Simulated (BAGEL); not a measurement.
**HF/STO-3G (density fitting with qzvpp-jkfit) run of Be4O4 ((BeO)4 ring)**

Aim: the vertical ionisation energy of Be4O4 ((BeO)4 ring) at HF/STO-3G (density fitting with qzvpp-jkfit), from 2 runs. 

The results are computed with BAGEL 1.2.2.

10 further runs of the same task are left out: 10 that didn't finish. Runs told in other sessions of the task aren't counted.

## (1) Starting point

The species is Be4O4 (8 atoms), meant as a singlet with charge 0. The shape comes from GFN2-xTB, which is rough for such elements, and wasn't checked as a minimum.

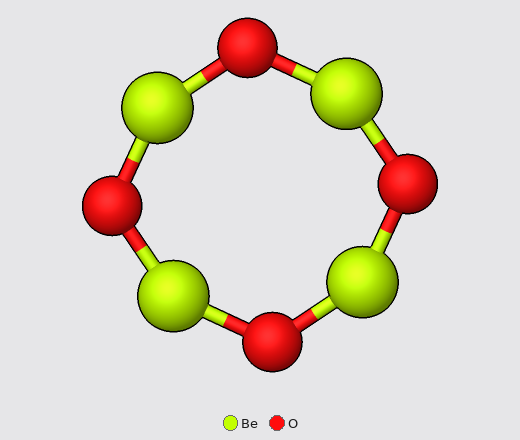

The structure, seen from a chosen angle (beryllium green, oxygen red).

## (2) A single-point energy at HF/STO-3G (density fitting with qzvpp-jkfit)

Contents of job.json:

```json
{ "bagel": [

{
  "title": "molecule",
  "basis": "sto-3g",
  "df_basis": "qzvpp-jkfit",
  "angstrom": true,
  "geometry": [
    { "atom": "Be", "xyz": [    1.008820,   -0.961530,    1.036950 ] },
    { "atom": "O", "xyz": [   -0.305240,   -1.426350,    1.249950 ] },
    { "atom": "Be", "xyz": [   -1.399480,   -0.863050,    0.562000 ] },
    { "atom": "O", "xyz": [   -1.881350,    0.075890,   -0.373120 ] },
    { "atom": "Be", "xyz": [   -1.008590,    0.960450,   -1.038830 ] },
    { "atom": "O", "xyz": [    0.305430,    1.426270,   -1.249380 ] },
    { "atom": "Be", "xyz": [    1.398990,    0.864190,   -0.559880 ] },
    { "atom": "O", "xyz": [    1.881420,   -0.075860,    0.372300 ] }
  ]
},
{
  "title": "hf"
},
{
  "title": "print",
  "file": "orbitals.molden",
  "orbitals": true
}

]}
```

The run is started by

```sh
$ BAGEL_NUM_THREADS=1 BAGEL job.json > job.out
```

The log of the run:

```text
* using 1 threads per process

  ===============================================================
  ===============================================================

  *** Geometry ***

  { "atom" : "Be", "xyz" : [      1.906394,     -1.817028,      1.959552 ] },
  { "atom" : "O", "xyz" : [     -0.576820,     -2.695411,      2.362063 ] },
  { "atom" : "Be", "xyz" : [     -2.644634,     -1.630928,      1.062026 ] },
  { "atom" : "O", "xyz" : [     -3.555236,      0.143411,     -0.705095 ] },
  { "atom" : "Be", "xyz" : [     -1.905959,      1.814987,     -1.963104 ] },
  { "atom" : "O", "xyz" : [      0.577179,      2.695260,     -2.360986 ] },
  { "atom" : "Be", "xyz" : [      2.643708,      1.633082,     -1.058020 ] },
  { "atom" : "O", "xyz" : [      3.555369,     -0.143355,      0.703545 ] },

  Number of auxiliary basis functions:      512

  Since a DF basis is specified, we compute 2- and 3-index integrals:
    o Being stored without compression. Storage requirement is 0.007 GB

  Number of basis functions:       40
  Number of electrons      :       48

    * METHOD: MOLECULE                             0.21

  *** RHF ***

  === Nuclear Repulsion ===
   222.3603226449

      * DIIS with orbital gradients will be used.

  === RHF iteration (sto-3g) ===
      0       -353.52013115          0.02062838           0.03
      1       -353.69687873          0.00890625           0.03
      2       -353.72503796          0.00181372           0.03
      3       -353.72714662          0.00030271           0.03
      4       -353.72724559          0.00004436           0.03
      5       -353.72724720          0.00000489           0.03
      6       -353.72724721          0.00000236           0.03
      7       -353.72724721          0.00000089           0.03
      8       -353.72724721          0.00000020           0.03
      9       -353.72724721          0.00000007           0.03
     10       -353.72724721          0.00000002           0.03
     11       -353.72724721          0.00000001           0.03
     12       -353.72724721          0.00000000           0.03
    * SCF iteration converged.

    * Permanent dipole moment:
           (    0.000980,     0.000733,    -0.001255) a.u.

    * METHOD: HF                                   0.47

    * METHOD: PRINT                                0.00

  ===============================================================
```

Wall time 0.83 s (1 thread of Arm Neoverse V1, shared host).

## (3) The doublet cation

Contents of calc.json:

```json
{ "bagel": [

{
  "title": "molecule",
  "basis": "sto-3g",
  "df_basis": "qzvpp-jkfit",
  "angstrom": "true",
  "geometry": [
    { "atom": "Be", "xyz": [    1.008820,   -0.961530,    1.036950 ] },
    { "atom": "O", "xyz": [   -0.305240,   -1.426350,    1.249950 ] },
    { "atom": "Be", "xyz": [   -1.399480,   -0.863050,    0.562000 ] },
    { "atom": "O", "xyz": [   -1.881350,    0.075890,   -0.373120 ] },
    { "atom": "Be", "xyz": [   -1.008590,    0.960450,   -1.038830 ] },
    { "atom": "O", "xyz": [    0.305430,    1.426270,   -1.249380 ] },
    { "atom": "Be", "xyz": [    1.398990,    0.864190,   -0.559880 ] },
    { "atom": "O", "xyz": [    1.881420,   -0.075860,    0.372300 ] }
  ]
},
{
  "title": "uhf",
  "charge": 1,
  "nopen": 1
},
{
  "title": "print",
  "file": "orbitals.molden",
  "orbitals": "true"
}

]}
```

The run is started by

```sh
$ BAGEL_NUM_THREADS=1 BAGEL calc.json > calc.out
```

The log of the run:

```text
* using 1 threads per process

  ===============================================================
  ===============================================================

  *** Geometry ***

  { "atom" : "Be", "xyz" : [      1.906394,     -1.817028,      1.959552 ] },
  { "atom" : "O", "xyz" : [     -0.576820,     -2.695411,      2.362063 ] },
  { "atom" : "Be", "xyz" : [     -2.644634,     -1.630928,      1.062026 ] },
  { "atom" : "O", "xyz" : [     -3.555236,      0.143411,     -0.705095 ] },
  { "atom" : "Be", "xyz" : [     -1.905959,      1.814987,     -1.963104 ] },
  { "atom" : "O", "xyz" : [      0.577179,      2.695260,     -2.360986 ] },
  { "atom" : "Be", "xyz" : [      2.643708,      1.633082,     -1.058020 ] },
  { "atom" : "O", "xyz" : [      3.555369,     -0.143355,      0.703545 ] },

  Number of auxiliary basis functions:      512

  Since a DF basis is specified, we compute 2- and 3-index integrals:
    o Being stored without compression. Storage requirement is 0.007 GB

  Number of basis functions:       40
  Number of electrons      :       48

    * METHOD: MOLECULE                             0.21

  *** Open-shell HF ***

  === Nuclear Repulsion ===
   222.3603226449

      * DIIS with orbital gradients will be used.

  === UHF iteration (sto-3g) ===
      0       -353.28805603          0.03507183           0.06
      1       -353.44571220          0.01243184           0.06
      2       -353.46866817          0.00471917           0.06
      3       -353.47432624          0.00182896           0.06
      4       -353.47758933          0.00048120           0.06
      5       -353.47847742          0.00012045           0.06
      6       -353.47857203          0.00006837           0.06
      7       -353.47858279          0.00002995           0.06
      8       -353.47858930          0.00001777           0.06
      9       -353.47858970          0.00001883           0.06
     10       -353.47858731          0.00001185           0.06
     11       -353.47858634          0.00000487           0.06
     12       -353.47858747          0.00000314           0.06
     13       -353.47858782          0.00000165           0.06
     14       -353.47858783          0.00000085           0.06
     15       -353.47858783          0.00000067           0.07
     16       -353.47858783          0.00000059           0.07
     17       -353.47858783          0.00000054           0.07
     18       -353.47858783          0.00000051           0.06
     19       -353.47858783          0.00000049           0.06
     20       -353.47858784          0.00000044           0.06
     21       -353.47858784          0.00000041           0.06
     22       -353.47858784          0.00000043           0.06
     23       -353.47858784          0.00000043           0.06
     24       -353.47858784          0.00000043           0.06
     25       -353.47858784          0.00000043           0.06
     26       -353.47858784          0.00000038           0.06
     27       -353.47858784          0.00000024           0.06
     28       -353.47858784          0.00000022           0.06
     29       -353.47858784          0.00000020           0.06
     30       -353.47858784          0.00000020           0.06
     31       -353.47858784          0.00000019           0.06
     32       -353.47858784          0.00000019           0.06
     33       -353.47858784          0.00000020           0.06
     34       -353.47858784          0.00000018           0.06
     35       -353.47858784          0.00000014           0.06
     36       -353.47858784          0.00000013           0.06
     37       -353.47858784          0.00000009           0.06
     38       -353.47858784          0.00000007           0.06
     39       -353.47858784          0.00000006           0.06
     40       -353.47858784          0.00000006           0.06
     41       -353.47858784          0.00000006           0.06
     42       -353.47858784          0.00000006           0.06
     43       -353.47858784          0.00000006           0.06
     44       -353.47858784          0.00000006           0.06
     45       -353.47858784          0.00000006           0.06
     46       -353.47858784          0.00000005           0.07
     47       -353.47858784          0.00000005           0.06
     48       -353.47858784          0.00000003           0.06
     49       -353.47858784          0.00000003           0.06
     50       -353.47858784          0.00000003           0.06
     51       -353.47858784          0.00000003           0.06
     52       -353.47858784          0.00000003           0.06
     53       -353.47858784          0.00000003           0.06
     54       -353.47858784          0.00000003           0.06
     55       -353.47858784          0.00000003           0.06
     56       -353.47858784          0.00000003           0.06
     57       -353.47858784          0.00000003           0.07
     58       -353.47858784          0.00000002           0.07
     59       -353.47858784          0.00000002           0.07
     60       -353.47858784          0.00000002           0.07
     61       -353.47858784          0.00000002           0.07
     62       -353.47858784          0.00000002           0.07
     63       -353.47858784          0.00000002           0.06
     64       -353.47858784          0.00000002           0.06
     65       -353.47858784          0.00000002           0.06
     66       -353.47858784          0.00000002           0.06
     67       -353.47858784          0.00000002           0.06
     68       -353.47858784          0.00000002           0.06
     69       -353.47858784          0.00000001           0.06
     70       -353.47858784          0.00000001           0.06
     71       -353.47858784          0.00000001           0.06
     72       -353.47858784          0.00000001           0.06
     73       -353.47858784          0.00000001           0.06
     74       -353.47858784          0.00000001           0.06
     75       -353.47858784          0.00000001           0.06
     76       -353.47858784          0.00000001           0.06
     77       -353.47858784          0.00000001           0.06
     78       -353.47858784          0.00000001           0.06
    * SCF iteration converged.

    * S^2 (UHF) is 0.9801

    * Permanent dipole moment:
           (   -0.002696,     0.003065,    -0.003888) a.u.

    * METHOD: UHF                                  4.98

    * METHOD: PRINT                                0.00

  ===============================================================
```

Wall time 5.4 s (1 thread of Arm Neoverse V1, shared host).

## (4) Summary of results

At HF/STO-3G (density fitting with qzvpp-jkfit):

| quantity | value |
| --- | --- |
| singlet Be4O4: total energy | -353.72725 Eh |
| singlet Be4O4: dipole moment | 0.00 D |
| singlet Be4O4: HOMO energy | -8.35 eV |
| singlet Be4O4: LUMO energy | 5.97 eV |
| singlet Be4O4: HOMO–LUMO gap | 14.31 eV |
| doublet cation: total energy | -353.47859 Eh |
| doublet cation: ⟨S²⟩ | 0.980 |
| vertical ionisation energy (to the doublet cation) | 6.766 eV |

What this shows: Removing an electron at fixed nuclei costs 6.77 eV (653 kJ/mol). The negative HOMO energy of the first species, 8.35 eV, lies 1.58 eV above that difference. In a minimal basis such a difference can be off by several eV, whatever the method. ⟨S²⟩ (doublet cation) is 0.98 where a pure doublet has 0.75: the reference is spin-contaminated.
